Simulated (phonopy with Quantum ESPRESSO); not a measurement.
# Atomic motion in the optical modes of MoS₂

Two layers of MoS₂; a = 3.121 Å in the plane. Drawn are three of the zone-centre modes. The arrows give direction and relative size of each atom's displacement. Modes computed with LDA in Quantum ESPRESSO and phonopy by finite displacements in a 1 × 1 × 1 supercell (9 × 9 × 1 k-points for the unit cell).

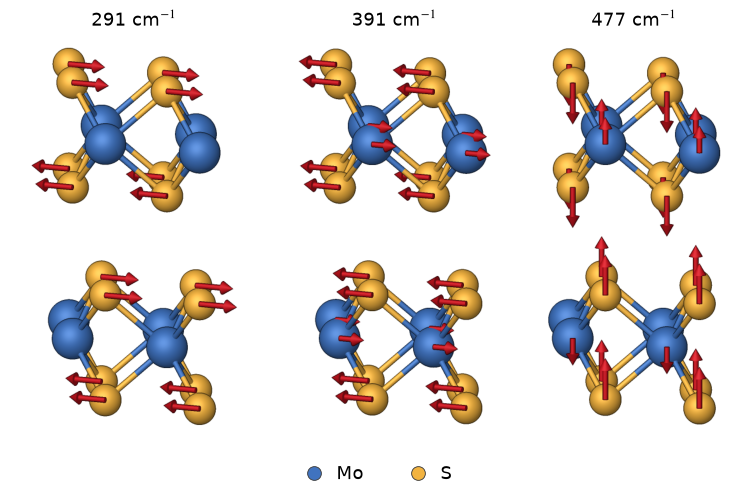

The mode at 291 cm⁻¹ is twofold, so the motion can also point elsewhere; in it only S atoms move. The mode at 391 cm⁻¹ is twofold, so the motion can also point elsewhere; in it S has 60 % of the kinetic energy. The mode at 477 cm⁻¹: S has 60 % of the kinetic energy.

Run time: 2.7 min on 8 threads of AMD EPYC 7B13 (Zen 3), shared host (Quantum ESPRESSO, forces on displaced supercells, LDA, MoS2, 6 atoms, k-mesh 9×9×1, supercell 1×1×1).

[This study's Quantum ESPRESSO runs used version 7.5.]
